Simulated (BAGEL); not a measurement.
# FCI/STO-3G (density fitting with qzvpp-jkfit) run of AlH3O (AlH2(OH))

What is the vertical singlet–triplet gap of AlH3O (AlH2(OH)) at FCI/STO-3G (density fitting with qzvpp-jkfit)? 

The results are computed with BAGEL 1.2.2.

5 further runs of the same task are left out: 4 that didn't finish, 1 set aside as unsound or not needed.

**1. The system as given**

AlH3O has 5 atoms, charge 0, and is taken as a singlet. As SMILES, `[H][Al]([H])[OH]`. The shape comes from GFN2-xTB, which is rough for such elements, and wasn't checked as a minimum.

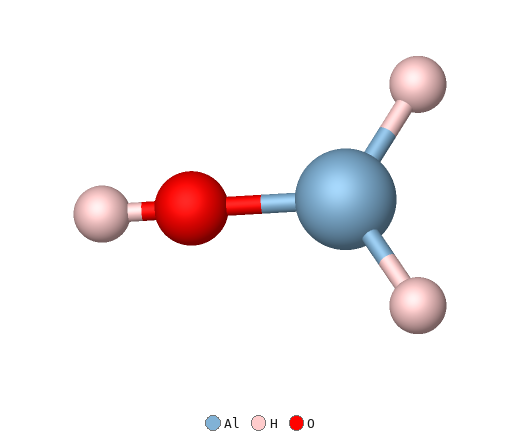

The structure, seen from a chosen angle (aluminium light blue, hydrogen pink, oxygen red).

**2. The energy at FCI/STO-3G (density fitting with qzvpp-jkfit)**

File input.json:

```json
{ "bagel" : [

{
  "title" : "molecule",
  "basis" : "sto-3g",
  "df_basis" : "qzvpp-jkfit",
  "angstrom" : true,
  "geometry" : [
    { "atom" : "Al", "xyz" : [       0.271770,       0.451120,      -0.109270 ] },
    { "atom" : "H", "xyz" : [       1.798980,       0.417230,      -0.221380 ] },
    { "atom" : "H", "xyz" : [      -0.481020,       1.769010,      -0.311810 ] },
    { "atom" : "O", "xyz" : [      -0.555450,      -0.920030,       0.226660 ] },
    { "atom" : "H", "xyz" : [      -1.034280,      -1.717330,       0.415800 ] }
  ]
},

{
  "title" : "hf"
},

{
  "title" : "fci",
  "nstate" : 1,
  "ncore" : 6
}

]}
```

Launch:

```
$ BAGEL_NUM_THREADS=1 BAGEL input.json > input.out
```

The log of the run:

```text
* using 1 threads per process

  ===============================================================
  ===============================================================

  *** Geometry ***

  { "atom" : "Al", "xyz" : [      0.513571,      0.852493,     -0.206490 ] },
  { "atom" : "H", "xyz" : [      3.399580,      0.788450,     -0.418348 ] },
  { "atom" : "H", "xyz" : [     -0.908996,      3.342944,     -0.589236 ] },
  { "atom" : "O", "xyz" : [     -1.049648,     -1.738605,      0.428325 ] },
  { "atom" : "H", "xyz" : [     -1.954506,     -3.245283,      0.785748 ] },

  Number of auxiliary basis functions:      259

  Since a DF basis is specified, we compute 2- and 3-index integrals:
    o Being stored without compression. Storage requirement is 0.001 GB

  Number of basis functions:       17
  Number of electrons      :       24

    * METHOD: MOLECULE                             0.05

  *** RHF ***

  === Nuclear Repulsion ===
    53.3196485550

      * DIIS with orbital gradients will be used.

  === RHF iteration (sto-3g) ===
      0       -314.51909291          0.02564017           0.00
      1       -314.57986048          0.00588434           0.00
      2       -314.58342806          0.00112542           0.00
      3       -314.58360467          0.00004949           0.00
      4       -314.58360497          0.00000896           0.00
      5       -314.58360499          0.00000280           0.00
      6       -314.58360499          0.00000023           0.00
      7       -314.58360499          0.00000004           0.00
      8       -314.58360499          0.00000000           0.00
    * SCF iteration converged.

    * Permanent dipole moment:
           (    0.136596,     0.229250,    -0.052749) a.u.

    * METHOD: HF                                   0.06

  ---------------------------
        FCI calculation
  ---------------------------

  Performs exactly the same way as Knowles & Handy 1984 CPL

  o alpha-beta strings
      length:           924
  o size of the space
      determinant space:  213444
      spin-adapted space: 60984

  o single displacement lists (alpha)
      length:         16632
  o single displacement lists (beta)
      length:         16632

     guess   0:   closed 111111.....          open ...........

  === FCI iteration ===

      0  0      -314.58360499     8.10e-04      0.27
      1  0      -314.65586504     3.42e-04      0.24
      2  0      -314.66447152     1.53e-04      0.25
      3  0      -314.66620837     7.21e-05      0.25
      4  0      -314.66652249     3.49e-05      0.25
      5  0      -314.66659720     1.56e-05      0.24
      6  0      -314.66661074     6.10e-06      0.24
      7  0      -314.66661251     2.47e-06      0.25
      8  0      -314.66661279     9.56e-07      0.25
      9  0      -314.66661283     3.70e-07      0.24
     10  0      -314.66661284     1.51e-07      0.25
     11  0      -314.66661284     6.61e-08      0.25
     12  0      -314.66661284     2.83e-08      0.25
     13  0      -314.66661284     1.12e-08      0.25
     14  0      -314.66661284     4.60e-09      0.25
     15  0      -314.66661284     1.85e-09      0.26
     16  0      -314.66661284     7.16e-10      0.26
     17  0      -314.66661284     2.92e-10      0.25
     18  0      -314.66661284     1.32e-10      0.25
     19  0 *    -314.66661284     5.31e-11      0.24

     * ci vector, state   0, <S^2> = 0.0000
       222222.....    -0.9691218678
       2222a2b....     0.0545989941
       2222b2a....     0.0545989941
       2222.22....     0.0531938107

    * METHOD: FCI                                  5.06

  ===============================================================
```

Run time: 5.4 s. Hardware: 1 thread of Arm Neoverse V1, shared host; peak memory 0.32 GiB.

**3. The triplet at the same level**

File calc.json:

```json
{ "bagel" : [

{
  "title" : "molecule",
  "basis" : "sto-3g",
  "df_basis" : "qzvpp-jkfit",
  "angstrom" : true,
  "geometry" : [
    { "atom" : "Al", "xyz" : [       0.271770,       0.451120,      -0.109270 ] },
    { "atom" : "H", "xyz" : [       1.798980,       0.417230,      -0.221380 ] },
    { "atom" : "H", "xyz" : [      -0.481020,       1.769010,      -0.311810 ] },
    { "atom" : "O", "xyz" : [      -0.555450,      -0.920030,       0.226660 ] },
    { "atom" : "H", "xyz" : [      -1.034280,      -1.717330,       0.415800 ] }
  ]
},

{ "title" : "hf" },

{ "title" : "fci", "nstate" : 1, "ncore" : 6, "nspin" : 2 }

]}
```

Launch:

```
$ BAGEL_NUM_THREADS=1 BAGEL calc.json > calc.out
```

The log of the run:

```text
* using 1 threads per process

  ===============================================================
  ===============================================================

  *** Geometry ***

  { "atom" : "Al", "xyz" : [      0.513571,      0.852493,     -0.206490 ] },
  { "atom" : "H", "xyz" : [      3.399580,      0.788450,     -0.418348 ] },
  { "atom" : "H", "xyz" : [     -0.908996,      3.342944,     -0.589236 ] },
  { "atom" : "O", "xyz" : [     -1.049648,     -1.738605,      0.428325 ] },
  { "atom" : "H", "xyz" : [     -1.954506,     -3.245283,      0.785748 ] },

  Number of auxiliary basis functions:      259

  Since a DF basis is specified, we compute 2- and 3-index integrals:
    o Being stored without compression. Storage requirement is 0.001 GB

  Number of basis functions:       17
  Number of electrons      :       24

    * METHOD: MOLECULE                             0.04

  *** RHF ***

  === Nuclear Repulsion ===
    53.3196485550

      * DIIS with orbital gradients will be used.

  === RHF iteration (sto-3g) ===
      0       -314.51909291          0.02564017           0.00
      1       -314.57986048          0.00588434           0.00
      2       -314.58342806          0.00112542           0.00
[... 5 lines of this table left out ...]
      8       -314.58360499          0.00000000           0.00
    * SCF iteration converged.

    * Permanent dipole moment:
           (    0.136596,     0.229250,    -0.052749) a.u.

    * METHOD: HF                                   0.06

  ---------------------------
        FCI calculation
  ---------------------------

  Performs exactly the same way as Knowles & Handy 1984 CPL

  o alpha-beta strings
      length:           792
  o size of the space
      determinant space:  152460
      spin-adapted space: 98010

  o single displacement lists (alpha)
      length:         11550
  o single displacement lists (beta)
      length:         16170

     guess   0:   closed 11111......          open .....11....

  === FCI iteration ===

      0  0      -314.24781530     1.18e-03      0.17
      1  0      -314.36058289     6.07e-04      0.17
      2  0      -314.38421781     2.93e-04      0.17
[... 16 lines of this table left out ...]
     19  0      -314.39187959     3.05e-08      0.17
    ** throwing out 1 trial vectors **
     20  0      -314.39187959     1.58e-08      0.17
    ** throwing out 1 trial vectors **
     21  0      -314.39187959     9.29e-09      0.17
    ** throwing out 1 trial vectors **
     22  0      -314.39187959     6.24e-09      0.17
    ** throwing out 1 trial vectors **
     23  0      -314.39187959     3.67e-09      0.17
    ** throwing out 1 trial vectors **
     24  0      -314.39187959     2.00e-09      0.18
    ** throwing out 1 trial vectors **
     25  0      -314.39187959     1.20e-09      0.17
    ** throwing out 1 trial vectors **
     26  0      -314.39187959     7.88e-10      0.17
    ** throwing out 1 trial vectors **
     27  0      -314.39187959     7.17e-10      0.17
    ** throwing out 1 trial vectors **
     28  0      -314.39187959     8.52e-10      0.17
    ** throwing out 1 trial vectors **
     29  0      -314.39187959     8.33e-10      0.17
    ** throwing out 1 trial vectors **
     30  0      -314.39187959     5.92e-10      0.17
    ** throwing out 1 trial vectors **
     31  0      -314.39187959     3.63e-10      0.17
    ** throwing out 1 trial vectors **
     32  0      -314.39187959     2.55e-10      0.17
    ** throwing out 1 trial vectors **
     33  0      -314.39187959     2.35e-10      0.18
    ** throwing out 1 trial vectors **
     34  0      -314.39187959     1.86e-10      0.18
    ** throwing out 1 trial vectors **
     35  0      -314.39187959     1.18e-10      0.18
    ** throwing out 1 trial vectors **
     36  0 *    -314.39187959     6.25e-11      0.16

     * ci vector, state   0, <S^2> = 2.0000
       22222aa....     0.9058156478
       222a22a....     0.2564850260
       2222aa2....    -0.1016197923
       22ba22aa...    -0.0783777693
       222aa22....     0.0727936742
       22a22aba...     0.0691829877
       222a2ba..a.    -0.0620706510
       2b222aa...a    -0.0573611065
       22b22aaa...    -0.0537815840
       22b22aa...a    -0.0521357517

    * METHOD: FCI                                  6.47

  ===============================================================
```

It took 6.9 s on 1 thread of Arm Neoverse V1, shared host; peak memory 0.25 GiB.

**4. Results**

Level: FCI/STO-3G (density fitting with qzvpp-jkfit), 6 core orbitals frozen.

| quantity | value |
| --- | --- |
| singlet: total energy | -314.66661 Eh |
| triplet: total energy | -314.39188 Eh |
| vertical energy of the triplet above the singlet | 7.476 eV |

In words: At this shape the triplet lies 7.48 eV (172 kcal/mol) above the singlet. In a minimal basis such a difference can be off by several eV, whatever the method.
